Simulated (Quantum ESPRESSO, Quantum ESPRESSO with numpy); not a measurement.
# GaP: Seebeck coefficient, 600 K against p-type doping, fitted and tested on a withheld row

System: GaP, 1 Ga and 1 P in the cell, space group F-43m. Cell as run: a = 3.839, b = 3.839, c = 3.839 Å, angles 60.0, 60.0, 60.0°, 2 atoms. From the study “GaP: band edges, effective masses and transport”.

Method: DFT PBEsol, scalar-relativistic, plane waves, GBRV ultrasoft pseudopotentials (Quantum ESPRESSO 7.5). Settings shared by all rows: cutoff 45 Ry. The valence top is 3-fold degenerate, so holes have several branches whose masses depend on direction. Spin–orbit coupling, left out here, would split a branch off, which lowers the hole density of states and the p-type Seebeck coefficient. Semilocal functionals usually give gaps that are too small, and light masses that are too light along with them. Spin–orbit coupling is left out, which can shift and split bands of the heavier elements.

Mean of the diagonal.

The table, with one value held back:

```tsv
p-type doping (cm⁻³)	Seebeck coefficient, 600 K (μV/K)
1.000e17	830.8
1.000e18	632.4
3.000e18	?
1.000e19	434.3
3.000e19	340.4
1.000e20	239.1
3.000e20	151.5
1.000e21	78.9
```

What Seebeck coefficient, 600 K should the row at p-type doping = 3.000e18 cm⁻³ hold? Fit a suitable law to the other rows.

**Law.** For a non-degenerate semiconductor the Seebeck coefficient moves by (k/e) ln 10 = 198 μV/K for each decade of carriers, a straight line in log10 n. Only rows with |S| over 200 μV/K (a picked bound, near the onset of degeneracy) and past any maximum of |S| are used. In symbols, S = c0 + c1 log10 n, with Seebeck coefficient, 600 K in μV/K.

**Fit.** Least squares on 5 rows: the means are 18.6954 for log10 n and 495.4 for the value; the sums about the means are Sxx = 5.76362 and Sxy = -1138.04. So c1 = Sxy/Sxx = -197.451 and c0 = 495.4 − c1 × 18.6954 = 4186.83.

```tsv
p-type doping (cm⁻³)	log10 n	computed	fit	computed − fit
1.000e17	17	830.8	830.16	0.64
1.000e18	18	632.4	632.71	-0.31
1.000e19	19	434.3	435.26	-0.96
3.000e19	19.477	340.4	341.08	-0.68
1.000e20	20	239.1	237.81	1.29
```

The slope is -197 μV/K a decade, 100 % of the non-degenerate 198.

**Prediction.** At p-type doping = 3.000e18 cm⁻³, log10 n = 18.477, so the law predicts 538.53 μV/K. The computed value is 537.8 μV/K, 0.73 below the prediction (0.1 % of it). The row lies between fitted rows, so this is an interpolation. The miss is about equal to the rms residual of the fit, 0.84.

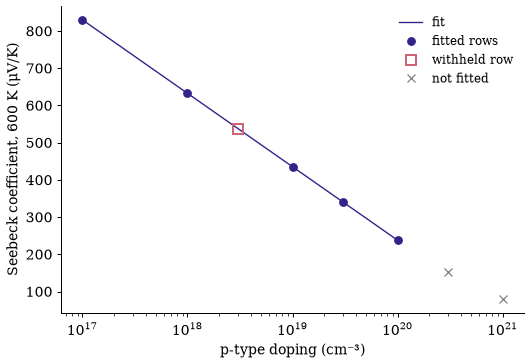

The rows, the fitted law and the withheld row.

Measured cost of this study's runs, whether or not they are used above (Quantum ESPRESSO's pw.x, PBEsol, GaP, 2 atoms, cutoff 45 Ry), all on 4 MPI ranks of Arm Neoverse V1, shared host:

| run | k-mesh | dense mesh | runs | wall time |
| --- | --- | --- | --- | --- |
| SCF | 6×6×6 | – | 1 | 3.2 s |
| cell relaxation | 8×8×8 | – | 1 | 18 s |
| SCF | 8×8×8 | – | 1 | 6.5 s |
| states at fixed density | 18×18×18 | 18×18×18 | 1 | 18 s |
| bands at fixed density | – | – | 4 | 2.4 to 18 s each |

Each time is that of one step. Some steps read the files of earlier runs, which need not all be listed here.

[Launcher and loader lines and one remark on files are left out of these logs.]

[Logs are printed without paths, hosts, clocks, repeated set-up lines and the standing remarks that a program may print on its own settings, such as how far it seeks lower states.]

[Hosts, paths, dates, database ids (printed as entryN), source tags and the programs' standing remarks are cut or masked in the printed files.]
